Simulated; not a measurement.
Geometry relaxation, with input and output: CH7AlO (part 1 of 2)

CH7AlO, computed with RKS PBE-D4/6-31G*.

The input holds or restrains some coordinates. It belongs to a series of runs on one base structure; here: pulled along the bonds that form and break, towards end A. Figures and captions count atoms from 1; the log counts them from 0 in places.

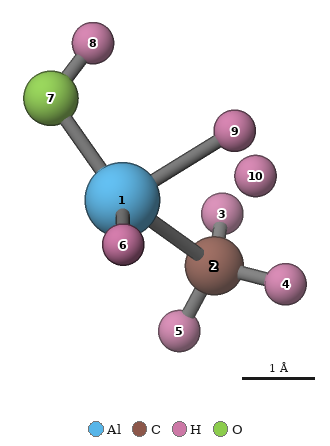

**Figure 1.** The structure as given in the input (ball-and-stick view, seen at a tilt; atoms are numbered from 1 in the order of the input). Sticks mark near contacts. Bond lengths as drawn: Al–C 2.32 Å, Al–H 1.56 to 1.86 Å, Al–O 1.78 Å, C–H 1.11 Å and H–O 1.01 Å.

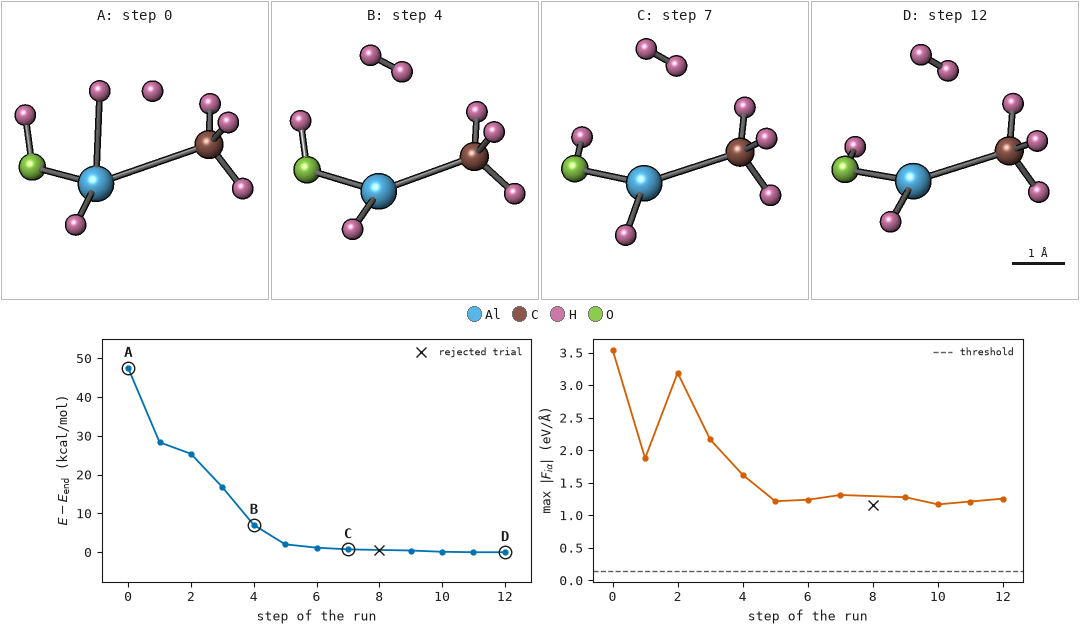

**Figure 2.** Frames of the restrained relaxation (ball-and-stick view, seen at a tilt) above the curves, on which the letters mark them (the first geometry is step 0 here and step 1 in the log).

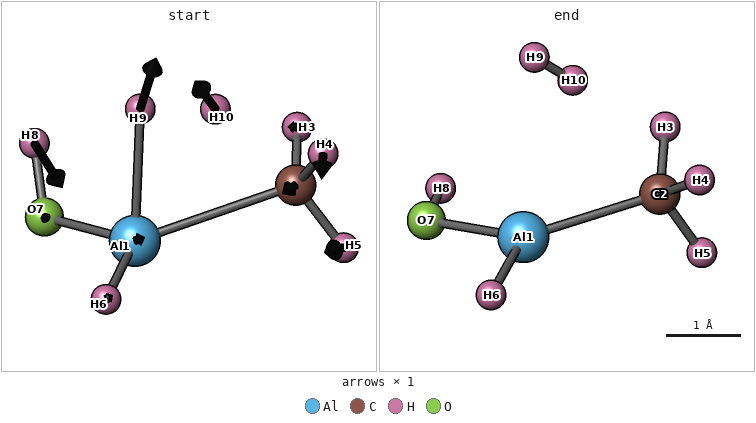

**Figure 3.** Before (left) and after (right) the restrained relaxation, at one scale (ball-and-stick view, seen at a tilt). The black arrows give the displacements, at true length. H9 moves most after the best rigid fit: 1.03 Å. By element the largest moves are H 1.03 Å, C 0.26 Å, Al 0.16 Å, O 0.10 Å. Among the contacts that change: Al1–H9 1.860 → 2.760 Å, Al1–C2 2.320 → 1.970 Å, H9–H10 1.044 → 0.717 Å, Al1–H6 1.560 → 1.603 Å. New bonds form: H9–H10 (1.04 → 0.72 Å). Among the angles that change: Al1–O7–H8 109.5° → 118.1°, H6–Al1–O7 120.0° → 113.0°, Al1–C2–H3 109.5° → 114.2°. After 12 geometry steps the energy has fallen by 47.5 kcal/mol. The largest force component goes from 3.5 to 1.3 eV/Å. The line search rejected the trial step at point 8 (counted from 0) and went back. (Atoms are counted from 1 in the order of the input.)

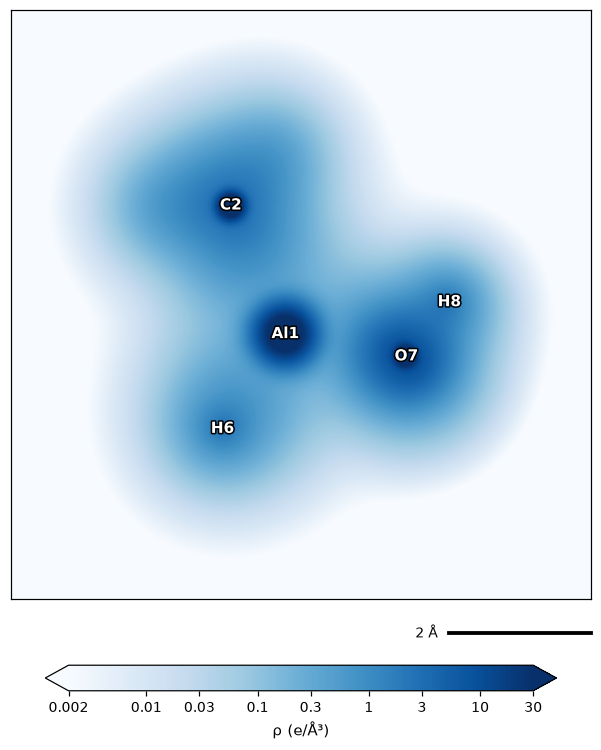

**Figure 4.** Electron density on the plane of atoms C2, Al1 and H6. The section cuts through Al, C, H and O sites. Al–O (1.74 Å): ρ at the midpoint is about 0.78 e/Å³. Al–H (1.60 Å): ρ is about 0.51 e/Å³ halfway.

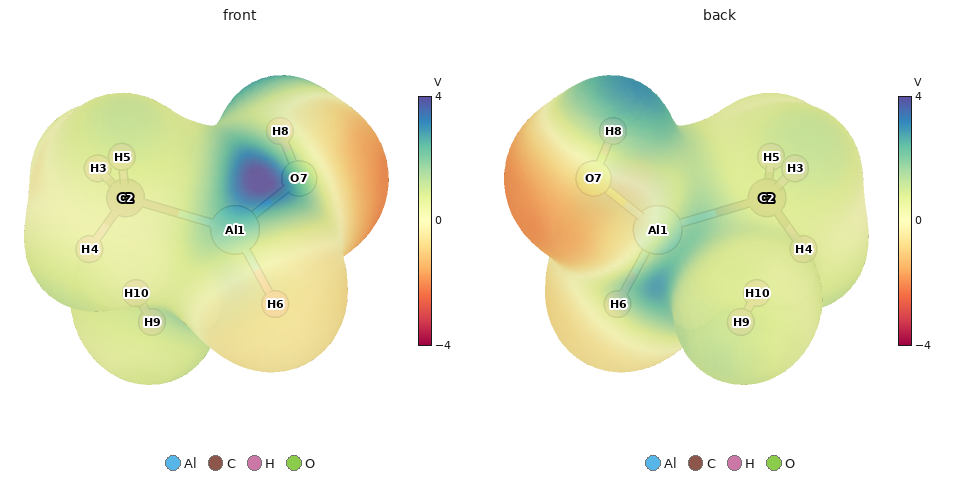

**Figure 5.** The molecular electrostatic potential painted on the density surface at 0.004 e/bohr³, seen at a tilt and from behind; the colour scale runs from red (negative) to blue (positive).

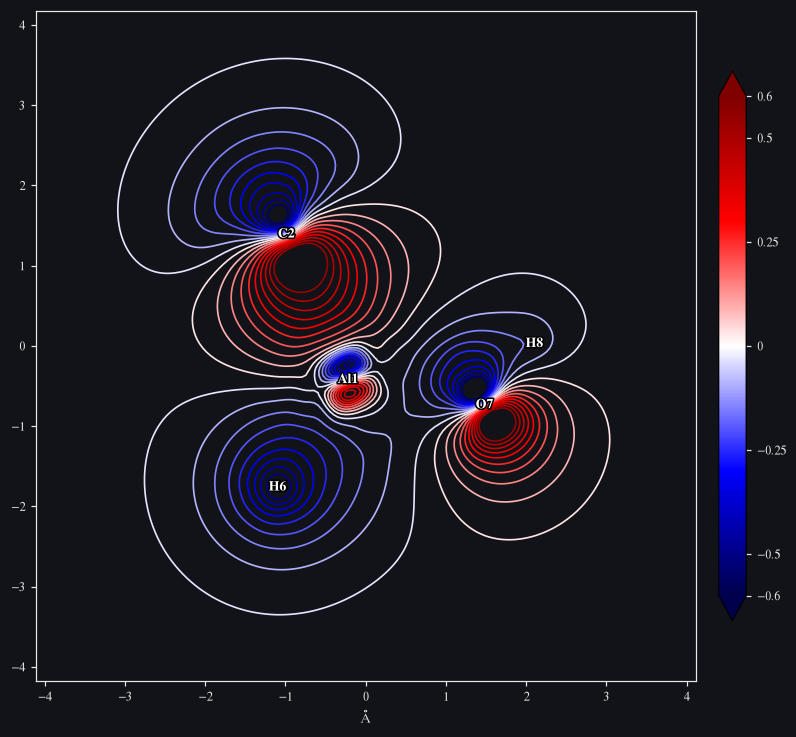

**Figure 6.** One frontier orbital on the plane of atoms H6, Al1 and O7 (values in Å⁻³ᐟ²; the overall sign is arbitrary). The HOMO, at −6.48 eV. It lies mainly on C2 (35 %), Al1 (20 %), O7 (15 %) and H6 (15 %).

The input that produced these results follows, with the program's output.

**Input file**
```yaml
crystal:
  periodic: [false, false, false]
  atoms:
    - { symbol: Al, position_ang: [0.0, 0.0, 0.0] }
    - { symbol: C, position_ang: [0.0, 0.0, 2.32] }
    - { symbol: H, position_ang: [-0.9996, -0.3092, 2.6905] }
    - { symbol: H, position_ang: [0.7676, -0.7111, 2.6905] }
    - { symbol: H, position_ang: [0.232, 1.0203, 2.6905] }
    - { symbol: H, position_ang: [1.351, 0.0, -0.78] }
    - { symbol: O, position_ang: [-1.5415, 0.0, -0.89] }
    - { symbol: H, position_ang: [-2.0512, -0.8467, -0.6815] }
    - { symbol: H, position_ang: [-0.2382, -1.749, 0.5865] }
    - { symbol: H, position_ang: [-0.19, -1.3947, 1.5677] }
basis:
  gaussian: { orbitals: "6-31G*" }
hamiltonian:
  xc: pbe
  dispersion: d4
relax:
  f_tol: 0.15
  max_steps: 25
  restrain:
    - { distance: [0, 8], at: 2.76, k: 30.0 }
    - { distance: [9, 1], at: 2.31, k: 30.0 }
    - { distance: [0, 1], at: 1.97, k: 30.0 }
    - { distance: [9, 8], at: 0.66, k: 30.0 }
output:
  orbitals: {}
```

Run as:
```bash
dft run input.yaml --threads 1 --pin off --max-ram 2048MiB --backend cpu --events-out ev --progress --plain --runs-dir out
```

**What the program printed**
```
The last accepted step is kept in [file] (removed where the run ends without a failure and the disk answers)
Engine: dft, aarch64-unknown-linux-gnu
Functional definition: PBE
  parameter kappa = 0.804
  parameter beta = 0.06672455060314922
  exchange = pbe_x(kappa = kappa, mu = beta*pi^2/3)
  correlation = pbe_c(beta = beta)
830 factors; their error is unknown
mean field evaluation 1: about -9773.2347 eV, gradient 7.5e1 eV
mean field evaluation 2: about -9693.5613 eV, gradient 1.8e2 eV
mean field evaluation 4: about -9784.1164 eV, gradient 1.8e1 eV
mean field evaluation 8: about -9784.9912 eV, gradient 2.2e-1 eV
mean field evaluation 16: about -9784.9577 eV, gradient 8.1e-5 eV
mean field -9784.95767680 eV, -359.5905621400 hartree, gradient 1.8e-5 eV, S^2 0.000000; 0 other end points of the search recorded, 0 dependent functions left out
the calculation of the forces begins
reference -9784.95771927 eV, -359.5905637006 hartree; 17, 17 occupied and 46, 46 virtual orbitals, 830 factors
relax step   1: F+E_penalty+E_count = -9785.10955353 eV  Δ(F+E_penalty+E_count) = +0.000e0 eV  max|allowed force component| = 3.549e0 eV/Å  E_restraint = 23.84890020 eV  max|allowed force component, restraints' pulls added| = 2.485e1 eV/Å  Δτ_max = 0.0000 Å  (26 SCF iters, accepted)
  distance Al 0 - H 8 = 1.8600 Å
  distance H 9 - C 1 = 1.5960 Å
  distance Al 0 - C 1 = 2.3200 Å
  distance H 9 - H 8 = 1.0443 Å
these checks for a lower state are left out or cut short: starts, cluster_reference, orbital_swaps, neighbouring_geometries, increment
830 factors; their error is unknown
mean field -9785.80072332 eV, -359.6215435281 hartree, gradient 2.4e-5 eV, S^2 0.000000; 0 other end points of the search recorded, 0 dependent functions left out
[... from here on the field's lines of each further geometry are left out, up to the last ...]
relax step   2: F+E_penalty+E_count = -9785.94033952 eV  Δ(F+E_penalty+E_count) = -8.308e-1 eV  max|allowed force component| = 1.877e0 eV/Å  E_restraint = 9.95402746 eV  max|allowed force component, restraints' pulls added| = 1.568e1 eV/Å  Δτ_max = 0.1949 Å  (31 SCF iters, accepted)
relax step   3: F+E_penalty+E_count = -9786.06950480 eV  Δ(F+E_penalty+E_count) = -1.292e-1 eV  max|allowed force component| = 3.191e0 eV/Å  E_restraint = 2.55276513 eV  max|allowed force component, restraints' pulls added| = 9.716e0 eV/Å  Δτ_max = 0.1946 Å  (27 SCF iters, accepted)
relax step   4: F+E_penalty+E_count = -9786.44224862 eV  Δ(F+E_penalty+E_count) = -3.727e-1 eV  max|allowed force component| = 2.167e0 eV/Å  E_restraint = 0.24657155 eV  max|allowed force component, restraints' pulls added| = 3.855e0 eV/Å  Δτ_max = 0.1944 Å  (27 SCF iters, accepted)
relax step   5: F+E_penalty+E_count = -9786.86473734 eV  Δ(F+E_penalty+E_count) = -4.225e-1 eV  max|allowed force component| = 1.624e0 eV/Å  E_restraint = 0.05315210 eV  max|allowed force component, restraints' pulls added| = 1.627e0 eV/Å  Δτ_max = 0.1979 Å  (26 SCF iters, accepted)
relax step   6: F+E_penalty+E_count = -9787.08145433 eV  Δ(F+E_penalty+E_count) = -2.167e-1 eV  max|allowed force component| = 1.218e0 eV/Å  E_restraint = 0.04851045 eV  max|allowed force component, restraints' pulls added| = 4.651e-1 eV/Å  Δτ_max = 0.2000 Å  (33 SCF iters, accepted)
relax step   7: F+E_penalty+E_count = -9787.11890038 eV  Δ(F+E_penalty+E_count) = -3.745e-2 eV  max|allowed force component| = 1.240e0 eV/Å  E_restraint = 0.04560096 eV  max|allowed force component, restraints' pulls added| = 3.030e-1 eV/Å  Δτ_max = 0.2000 Å  (26 SCF iters, accepted)
relax step   8: F+E_penalty+E_count = -9787.13807278 eV  Δ(F+E_penalty+E_count) = -1.917e-2 eV  max|allowed force component| = 1.313e0 eV/Å  E_restraint = 0.04548293 eV  max|allowed force component, restraints' pulls added| = 1.470e-1 eV/Å  Δτ_max = 0.1837 Å  (24 SCF iters, accepted)
relax step   9: F+E_penalty+E_count = -9787.14978326 eV  Δ(F+E_penalty+E_count) = -1.171e-2 eV  max|allowed force component| = 1.157e0 eV/Å  E_restraint = 0.06389566 eV  max|allowed force component, restraints' pulls added| = 1.157e0 eV/Å  Δτ_max = 0.1950 Å  (25 SCF iters, rejected (line search))
relax step  10: F+E_penalty+E_count = -9787.15089314 eV  Δ(F+E_penalty+E_count) = -1.282e-2 eV  max|allowed force component| = 1.279e0 eV/Å  E_restraint = 0.04636537 eV  max|allowed force component, restraints' pulls added| = 9.766e-2 eV/Å  Δτ_max = 0.0943 Å  (25 SCF iters, accepted)
relax step  11: F+E_penalty+E_count = -9787.16500997 eV  Δ(F+E_penalty+E_count) = -1.412e-2 eV  max|allowed force component| = 1.169e0 eV/Å  E_restraint = 0.05372621 eV  max|allowed force component, restraints' pulls added| = 2.797e-1 eV/Å  Δτ_max = 0.0961 Å  (26 SCF iters, accepted)
relax step  12: F+E_penalty+E_count = -9787.17006995 eV  Δ(F+E_penalty+E_count) = -5.060e-3 eV  max|allowed force component| = 1.213e0 eV/Å  E_restraint = 0.05424808 eV  max|allowed force component, restraints' pulls added| = 4.008e-1 eV/Å  Δτ_max = 0.1463 Å  (25 SCF iters, accepted)
the calculation of the forces begins
reference -9787.03461566 eV, -359.6668882352 hartree; 17, 17 occupied and 46, 46 virtual orbitals, 830 factors
```

Time and hardware: the PBE-D4/6-31G* relaxation behind this (10 atoms in its input) took 29 s (wall time) on one thread of Arm Neoverse V1, with a peak memory of 0.11 GiB. The host was shared with other jobs. The program was a development build.
